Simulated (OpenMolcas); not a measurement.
# GeNH3Cl: excited-state calculation (part 1 of 3)

GeNH3Cl, multiplicity 2, computed with CASSCF/pc-1 (OpenMolcas 26.06).

The geometry comes from this level: PBE0-D4/def2-TZVP.

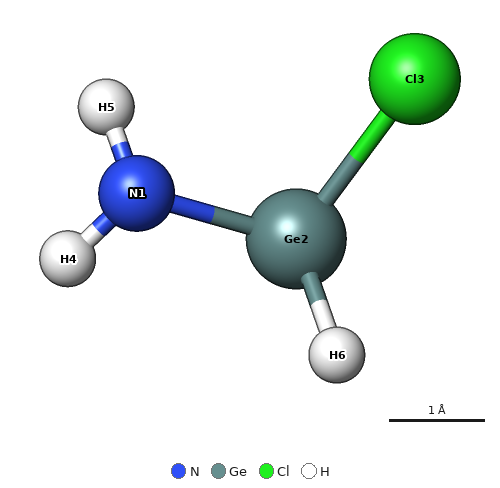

The input geometry (ball-and-stick view, seen on its broad side; atoms are numbered from 1 in the order of the input). Sticks mark near contacts.

**Key numbers**

| quantity | value |
| --- | --- |
| outcome | converged |
| total energy | −2590.936815 hartree |
| CASSCF energy | −2590.936815 hartree |
| basis functions | 74 |
| hardware | 1 thread of AMD EPYC (Zen 3), 192 GiB of memory available, shared host |
| wall time | 17 s |
| peak memory | 0.083 GiB |

**Remarks**

Further notes kept with the run: an active orbital turned away from the chosen space.

**Input file**
```
* ClGeH3N CASSCF
>>> EXPORT MOLCAS_PRINT=2

&GATEWAY
  Coord
  geom.xyz
  Basis
  pc-1
  Group
  NoSym
  RICD

&SEWARD

&RASSCF
  FileOrb
  $CurrDir/step1.RasOrb
  Spin
  2
  Nactel
  5 0 0
  Inactive
  27
  Ras2
  5
  CIRoot
  5 5 1
  OrbListing
  NoCore
  OrbAppear
  Compact
```

**File geom.xyz**
```
6

N     -0.446300     0.317900    -0.788300
Ge     0.075400    -0.151000     0.908100
Cl     1.243000    -1.956900     0.623300
H     -0.984500     1.171200    -0.861400
H     -0.888700    -0.414300    -1.327200
H      1.043200     0.969100     1.399300
```

Command:
```bash
export MOLCAS_MEM=1860
pymolcas step2.input > step2.log
```

**What the program printed**
```
--- Start Module: gateway ---

                                              &GATEWAY

                       available to each process: 1.9 GB of memory, 1 thread

++    Symmetry information:
      ---------------------

                    Character Table for C1

                             E
                    a        1  x, y, xy, Rz, z, xz, Ry, yz, Rx, I
--

++    Basis set information:
      ----------------------

      Basis set label: N.PC-1.........

      Electronic valence basis set:
      ------------------
      Associated Effective Charge   7.000000 au
      Associated Actual Charge      7.000000 au
      Nuclear Model: Point charge

      Shell  nPrim  nBasis  Cartesian Spherical Contaminant
         s       7       3        X
         p       4       2        X
         d       1       1                 X

      Basis set label: GE.PC-1.........

      Electronic valence basis set:
      ------------------
      Associated Effective Charge  32.000000 au
      Associated Actual Charge     32.000000 au
      Nuclear Model: Point charge

      Shell  nPrim  nBasis  Cartesian Spherical Contaminant
         s      12       5        X
         p      10       4        X
         d       7       2                 X

      Basis set label: CL.PC-1.........

      Electronic valence basis set:
      ------------------
      Associated Effective Charge  17.000000 au
      Associated Actual Charge     17.000000 au
      Nuclear Model: Point charge

      Shell  nPrim  nBasis  Cartesian Spherical Contaminant
         s      11       4        X
         p       8       3        X
         d       1       1                 X

      Basis set label: H.PC-1.........

      Electronic valence basis set:
      ------------------
      Associated Effective Charge   1.000000 au
      Associated Actual Charge      1.000000 au
      Nuclear Model: Point charge

      Shell  nPrim  nBasis  Cartesian Spherical Contaminant
         s       4       2        X
         p       1       1        X
--

++    Molecular structure info:
      -------------------------

                    ************************************************
                    **** Cartesian Coordinates / bohr, angstrom ****
                    ************************************************

     Center  Label                x              y              z                     x              y              z
        1      N1              -0.843385       0.600744      -1.489671             -0.446300       0.317900      -0.788300
        2      GE2              0.142485      -0.285349       1.716060              0.075400      -0.151000       0.908100
        3      CL3              2.348930      -3.698005       1.177866              1.243000      -1.956900       0.623300
        4      H4              -1.860435       2.213247      -1.627810             -0.984500       1.171200      -0.861400
        5      H5              -1.679400      -0.782914      -2.508045             -0.888700      -0.414300      -1.327200
        6      H6               1.971362       1.831334       2.644294              1.043200       0.969100       1.399300

                    ***************************************
                    *    InterNuclear Distances / bohr    *
                    ***************************************

               1 N1            2 GE2           3 CL3           4 H4            5 H5            6 H6
    1 N1       0.000000
    2 GE2      3.468979        0.000000
    3 CL3      5.982129        4.099301        0.000000
    4 H4       1.911450        4.629918        7.780326        0.000000
    5 H5       1.910632        4.627083        6.189599        3.128029        0.000000
    6 H6       5.150419        2.947330        5.732936        5.751470        6.834394        0.000000

                    *******************************************
                    *    InterNuclear Distances / angstrom    *
                    *******************************************

               1 N1            2 GE2           3 CL3           4 H4            5 H5            6 H6
    1 N1       0.000000
    2 GE2      1.835705        0.000000
    3 CL3      3.165606        2.169257        0.000000
    4 H4       1.011496        2.450047        4.117171        0.000000
    5 H5       1.011063        2.448547        3.275395        1.655282        0.000000
    6 H6       2.725484        1.559660        3.033739        3.043547        3.616606        0.000000

                    **************************************
                    *    Valence Bond Angles / degree    *
                    **************************************
                          Atom centers                 Phi
                      4 H4       1 N1       5 H5       109.85
--

            Nuclear Potential Energy            259.07680027 au

--- Stop Module: gateway /rc=_RC_ALL_IS_WELL_ ---

--- Start Module: seward ---

                                              &SEWARD

                       available to each process: 1.9 GB of memory, 1 thread

               SEWARD will generate:
                  Multipole Moment integrals up to order  2
                  Kinetic Energy integrals
                  Nuclear Attraction integrals (point charge)
                  One-Electron Hamiltonian integrals
                  Velocity integrals
                  Orbital angular momentum around (  0.6296  -1.1016   1.1569 )
                  Velocity quadrupole around (  0.6296  -1.1016   1.1569 )
                  RI decomposed two-electron repulsion integrals stored Cholesky style
                   - acCD auxiliary basis
                   - CD Threshold:   1.00E-04

                   Integrals are discarded if absolute value <: 1.00E-14
                   Integral cutoff threshold is set to       <: 1.00E-16

            Nuclear Potential Energy            259.07680027 au

      Basis set specifications :
      Symmetry species         a
      Basis functions           74

--- Stop Module: seward /rc=_RC_ALL_IS_WELL_ ---
--- Module seward spent 1 second ---

--- Start Module: rasscf ---

                                              &RASSCF

                       available to each process: 1.9 GB of memory, 1 thread

      Header of the ONEINT file:
      --------------------------

      OrdInt status: non-squared

      Cartesian coordinates in angstrom:
      -----------------------------------------------------
      No.  Label        X            Y            Z
      -----------------------------------------------------
       1   N1        -0.44630000   0.31790000  -0.78830000
       2   GE2        0.07540000  -0.15100000   0.90810000
       3   CL3        1.24300000  -1.95690000   0.62330000
       4   H4        -0.98450000   1.17120000  -0.86140000
       5   H5        -0.88870000  -0.41430000  -1.32720000
       6   H6         1.04320000   0.96910000   1.39930000
      -----------------------------------------------------
      Nuclear repulsion energy =  259.07680027

++    Wave function specifications:
      -----------------------------

      Number of closed shell electrons          54
      Number of electrons in active shells       5
      Max number of holes in RAS1 space          0
      Max nr of electrons in RAS3 space          0
      Number of inactive orbitals               27
      Number of active orbitals                  5
      Number of secondary orbitals              42
      Spin quantum number                      0.5
      State symmetry                             1
--

++    Orbital specifications:
      -----------------------

      Symmetry species                           1
                                                 a
      Frozen orbitals                            0
      Inactive orbitals                         27
      Active orbitals                            5
      RAS1 orbitals                              0
      RAS2 orbitals                              5
      RAS3 orbitals                              0
      Secondary orbitals                        42
      Deleted orbitals                           0
      Number of basis functions                 74
--

++    CI expansion specifications:
      ----------------------------

      Number of CSFs                            75
      Number of determinants                   100
      Number of root(s) required                 5
      Root chosen for geometry opt.              5
      CI roots used                              1     2     3     4     5
      weights                                0.200 0.200 0.200 0.200 0.200
      highest root included in the CI            5
      max. size of the explicit Hamiltonian     75
--

++    Optimization specifications:
      ----------------------------

      RASSCF algorithm: LK RI/DF
      Maximum number of macro iterations       200
      Maximum number of SX iterations          100
      Threshold for RASSCF energy            1.000E-08
      Threshold for max MO rotation          1.000E-01
      Threshold for max BLB element          1.000E-04
      Level shift parameter                  5.000E-01
      Make Quasi-Newton update
--

      The MO-coefficients are taken from the file:
      step1.RasOrb
      Title: RASSCF canonical orbitals for CASPT2

      Total molecular charge    0.00

      ************************************************************************************************************************
      *                                            Wave function control section                                             *
      ************************************************************************************************************************

                                         RASSCF iterations: Energy and convergence statistics
                                         ----------------------------------------------------

          iter iter root      energy       change     param      element    value   shift minimum  type update hh:mm:ss
 Nr of preliminary CI iterations:   1
      Total energies have been shifted. Add                -2000.00 au
        1   1   64    0  -590.74580603    0.00E+00  -7.20E-02   30  44 1  4.28E-02*  0.37   0.00    SX    NO    0:00:00
        2   1   12    0  -590.76563932   -1.98E-02*  8.02E-02   27  30 1 -1.81E-02*  0.38   0.00    SX    NO    0:00:00
        3   1   12    0  -590.77179127   -6.15E-03* -7.17E-02   27  30 1 -1.10E-02*  0.37   0.00    SX    NO    0:00:00
        4   1    8    0  -590.77509703   -3.31E-03*  6.43E-02   27  29 1 -9.37E-03*  0.37   0.00    SX    NO    0:00:00
        5   1    8    0  -590.77710152   -2.00E-03*  1.71E-01*  27  29 1 -7.81E-03*  0.38   2.50    QN   YES    0:00:00
        6   1    7    0  -590.78010558   -3.00E-03*  4.96E-02   27  30 1  4.94E-03*  0.38   1.15    QN   YES    0:00:00
        7   1    7    0  -590.78049159   -3.86E-04* -3.89E-02   27  30 1  5.43E-03*  0.38   1.91    QN   YES    0:00:00
        8   1    7    0  -590.78077924   -2.88E-04*  3.75E-02   27  30 1  3.94E-03*  0.38   1.76    QN   YES    0:00:00
        9   1    7    0  -590.78100335   -2.24E-04*  2.19E-02   27  31 1  1.59E-03*  0.39   1.44    QN   YES    0:00:00
       10   1    6    0  -590.78109692   -9.36E-05*  2.36E-02   27  31 1  1.37E-03*  0.39   1.93    QN   YES    0:00:00
       11   1    6    0  -590.78116806   -7.11E-05*  2.98E-02   27  30 1 -1.94E-03*  0.39   1.87    QN   YES    0:00:00
       12   1    6    0  -590.78122727   -5.92E-05*  3.11E-02   27  30 1 -2.02E-03*  0.39   2.14    LS   YES    0:00:00
       13   1    6    0  -590.78124454   -1.73E-05*  1.11E-02   27  30 1 -2.11E-03*  0.39   0.89    QN   YES    0:00:00
       14   1    6    0  -590.78128673   -4.22E-05*  1.61E-02   27  31 1 -1.35E-03*  0.39   2.50    LS   YES    0:00:00
       15   1    6    0  -590.78132795   -4.12E-05*  4.85E-02   27  31 1 -1.09E-03*  0.39   2.14    QN   YES    0:00:00
       16   1    6    0  -590.78138219   -5.42E-05*  6.26E-02   27  30 1  1.03E-03*  0.39   2.50    LS   YES    0:00:00
       17   1    6    0  -590.78140688   -2.47E-05*  5.50E-02   27  30 1  2.70E-03*  0.40   1.05    QN   YES    0:00:00
       18   1    7    0  -590.78147844   -7.16E-05*  6.99E-02   27  30 1  2.95E-03*  0.40   2.50    LS   YES    0:00:00
       19   1    7    0  -590.78158541   -1.07E-04*  8.52E-02   27  30 1  3.30E-03*  0.41   2.50    LS   YES    0:00:00
       20   1    7    0  -590.78173729   -1.52E-04*  2.06E-01*  27  30 1  3.77E-03*  0.41   2.50    QN   YES    0:00:00
       21   1    6    0  -590.78133872    3.99E-04*  1.47E-01*  27  30 1  2.27E-03*  0.40  -0.50    LS   YES    0:00:00
       22   1    7    0  -590.78159393   -2.55E-04*  1.49E-01*  27  30 1  3.30E-03*  0.41   2.50    LS   YES    0:00:00
       23   1    7    0  -590.78197097   -3.77E-04*  2.60E-01*  27  30 1  4.50E-03*  0.42   2.50    QN   YES    0:00:00
       24   1    7    0  -590.78123083    7.40E-04*  1.71E-01*  27  30 1  3.76E-03*  0.40  -0.50    LS   YES    0:00:00
       25   1    7    0  -590.78166120   -4.30E-04*  1.64E-01*  27  30 1  4.20E-03*  0.41   2.50    LS   YES    0:00:00
       26   1    7    0  -590.78221505   -5.54E-04*  4.30E-01*  27  30 1  4.77E-03*  0.42   2.23    QN   YES    0:00:00
       27   1    8    0  -590.78088852    1.33E-03*  1.37E-01*  27  30 1  5.87E-03*  0.43   0.37    LS   YES    0:00:00
       28   1    7    0  -590.78218334   -1.29E-03*  9.82E-02   27  30 1  5.54E-03*  0.43   1.91    LS   YES    0:00:00
       29   1    7    0  -590.78253557   -3.52E-04* -3.81E-02   27  30 1  5.29E-03*  0.43   1.41    QN   YES    0:00:00
       30   1    7    0  -590.78292146   -3.86E-04* -3.16E-02   27  30 1  3.32E-03*  0.43   1.93    LS   YES    0:00:00
       31   1    7    0  -590.78303540   -1.14E-04*  9.96E-03   27  31 1  1.89E-03*  0.43   1.12    QN   YES    0:00:00
       32   1    6    0  -590.78312827   -9.29E-05*  1.70E-02   32  33 1 -9.02E-04*  0.43   1.55    QN   YES    0:00:00
       33   1    6    0  -590.78318538   -5.71E-05* -1.46E-02   27  30 1 -6.98E-04*  0.43   1.49    QN   YES    0:00:00
       34   1    6    0  -590.78321174   -2.64E-05* -1.60E-02   27  30 1 -5.73E-04*  0.43   1.78    QN   YES    0:00:00
       35   1    6    0  -590.78323169   -2.00E-05* -1.38E-02   27  31 1 -6.10E-04*  0.43   1.70    QN   YES    0:00:00
       36   1    6    0  -590.78324493   -1.32E-05* -9.83E-03   27  31 1 -4.67E-04*  0.43   1.65    QN   YES    0:00:00
       37   1    6    0  -590.78325297   -8.04E-06* -6.95E-03   26  32 1 -2.72E-04*  0.43   1.68    QN   YES    0:00:00
       38   1    6    0  -590.78325835   -5.38E-06* -5.73E-03   29  51 1 -2.13E-04*  0.43   1.77    QN   YES    0:00:00
       39   1    6    0  -590.78326265   -4.30E-06* -5.92E-03   27  31 1  2.62E-04*  0.43   1.80    QN   YES    0:00:00
       40   1    6    0  -590.78326626   -3.61E-06* -4.97E-03   27  31 1  2.64E-04*  0.43   1.69    QN   YES    0:00:00
       41   1    6    0  -590.78326876   -2.50E-06* -2.90E-03   27  41 1  1.64E-04*  0.43   1.57    QN   YES    0:00:00
       42   1    5    0  -590.78327004   -1.28E-06* -1.20E-03   25  30 1  9.67E-05   0.43   1.48    QN   YES    0:00:00
       43   1    5    0  -590.78327055   -5.07E-07*  7.04E-04   27  31 1 -7.78E-05   0.43   1.46    QN   YES    0:00:00
       44   1    5    0  -590.78327074   -1.91E-07*  5.78E-04   27  31 1 -6.57E-05   0.43   1.50    QN   YES    0:00:00
       45   1    5    0  -590.78327082   -7.60E-08*  3.82E-04   27  31 1 -2.82E-05   0.43   1.46    QN   YES    0:00:00
       46   1    4    0  -590.78327084   -2.63E-08*  2.04E-04   26  32 1 -1.40E-05   0.43   1.41    QN   YES    0:00:00
       47   1    4    0  -590.78327085   -8.02E-09   1.16E-04   27  31 1  6.85E-06   0.43   1.42    QN   YES    0:00:00
      Convergence after 47 iterations
       48   1    4    0  -590.78327085   -2.76E-09   1.16E-04   27  31 1  5.31E-06   0.43   1.42    QN   YES    0:00:00

      ************************************************************************************************************************
                                                      Wave function printout:
                       occupation of active orbitals, and spin coupling of open shells (u,d: Spin up or down)
      ************************************************************************************************************************

      Note: transformation to natural orbitals
      has been made, which may change the order of the CSFs.

      printout of CI-coefficients larger than  0.05 for root  1
      energy=   -2590.936815
      conf/sym  11111     Coeff  Weight
             1  22u00  -0.97994 0.96029
             5  2200u   0.10944 0.01198
            17  2uu0d   0.06290 0.00396
            19  u2u0d  -0.05019 0.00252
            21  uu20d  -0.05948 0.00354
```
